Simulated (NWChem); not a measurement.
## Energy and gradient calculation, with input and output: GeH2Cl2O

System: GeH2Cl2O.
Method: PBE0/def2-SVP, RKS (NWChem 7.3.0).

The geometry comes from this level: PBE0-D4/def2-TZVP.

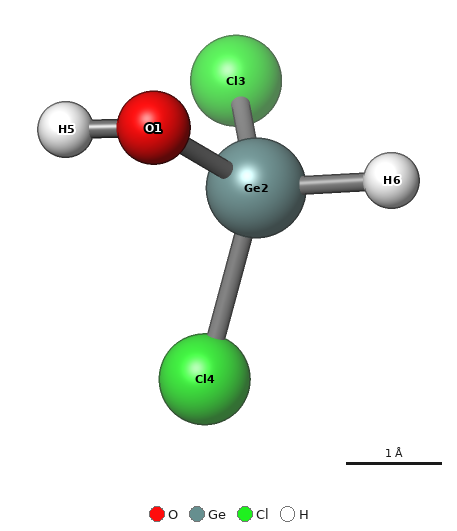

Figure 1. The structure as given in the input (ball-and-stick view, seen at a tilt; atoms are numbered from 1 in the order of the input). Sticks mark near contacts. Bond lengths as drawn: Cl–Ge 2.14 Å, Ge–H 1.52 Å, Ge–O 1.75 Å and H–O 0.96 Å.

## Input file
```python
from ase import Atoms
from ase.calculators.nwchem import NWChem

atoms = Atoms(['O', 'Ge', 'Cl', 'Cl', 'H', 'H'], positions=[
    [-0.161000, 1.291000, -0.614200],
    [-0.065400, -0.148800, 0.378900],
    [1.948500, -0.862600, 0.421700],
    [-1.252400, -1.700600, -0.487400],
    [0.126400, 1.152000, -1.521000],
    [-0.554000, 0.204900, 1.775700],
])

calc = NWChem(
    label='cl2geh2o',
    theory='dft',
    memory='2200 mb',
    basis='def2-SVP',
    basispar='spherical bse',
    dft={'xc': 'pbe0', 'mult': '1', 'grid': 'fine', 'convergence': 'energy 1e-08', 'iterations': '100', 'mulliken': None},
)
atoms.calc = calc

forces = atoms.get_forces()
e = atoms.get_potential_energy()
print(f"E = {e:.6f} eV")
print("forces (eV/A):")
for s, f in zip(atoms.symbols, forces):
    print(f"{s:2s} {f[0]:10.5f} {f[1]:10.5f} {f[2]:10.5f}")
print("dipole (e A):", atoms.get_dipole_moment().round(4))
```

## File cl2geh2o.nwi
```
title "cl2geh2o"

permanent_dir cl2geh2o

scratch_dir cl2geh2o

start cl2geh2o

geometry units angstrom nocenter noautosym noautoz
  O  -1.6100000000000000e-01 1.2909999999999999e+00 -6.1419999999999997e-01
  Ge -6.5400000000000000e-02 -1.4879999999999999e-01 3.7890000000000001e-01
  Cl 1.9484999999999999e+00 -8.6260000000000003e-01 4.2170000000000002e-01
  Cl -1.2524000000000000e+00 -1.7005999999999999e+00 -4.8740000000000000e-01
  H  1.2640000000000001e-01 1.1519999999999999e+00 -1.5209999999999999e+00
  H  -5.5400000000000005e-01 2.0490000000000000e-01 1.7757000000000001e+00
end

memory 2200 mb

basis spherical bse noprint
   * library def2-SVP
end

dft
  xc pbe0
  mult 1
  grid fine
  convergence energy 1e-08
  iterations 100
  mulliken
end

task dft gradient
```

Command:
```bash
export ASE_NWCHEM_COMMAND="nwchem PREFIX.nwi > PREFIX.nwo"
python run.py
```

## What the program printed
```
E = -83612.084834 eV
forces (eV/A):
O    -0.05934    0.07677    0.13951
Ge   -0.06094    0.11873    0.10351
Cl    0.18543   -0.06608    0.00566
Cl   -0.10968   -0.14275   -0.07708
H     0.05132   -0.00843   -0.17396
H    -0.00674    0.02170    0.00242
dipole (e A): [-0.024   0.1255 -0.0383]
```

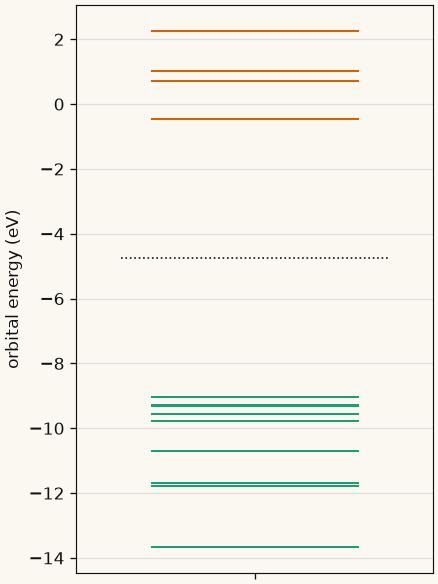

Figure 2. Orbital energies near the frontier; the dotted line parts filled from empty levels, and levels within 0.02 eV of each other stand side by side. Highest filled −9.04 eV, lowest empty −0.46 eV, 8.58 eV apart.

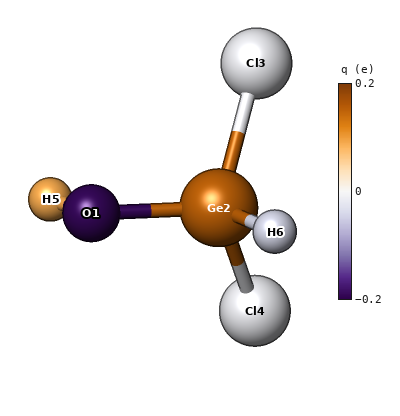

Figure 3. Löwdin charges, as the colour of each atom (ball-and-stick view, seen at a tilt; atoms are numbered from 1 in the order of the input). By element: O −0.19, Ge +0.15, Cl −0.01 and H −0.04 to +0.09 e.

## Key numbers

```json
{"quantity": "outcome", "value": "converged"}
{"quantity": "total energy", "value": "−3072.687468 hartree"}
{"quantity": "basis functions", "value": "92"}
{"quantity": "largest force", "value": "0.197 eV/Å"}
{"quantity": "HOMO", "value": "−9.04 eV"}
{"quantity": "LUMO", "value": "−0.46 eV"}
{"quantity": "dipole moment", "value": "0.64 D"}
{"quantity": "hardware", "value": "1 thread of Intel Xeon (Sapphire Rapids), 16 GiB of memory available, shared host"}
{"quantity": "wall time", "value": "17 s"}
{"quantity": "peak memory", "value": "0.12 GiB"}
```
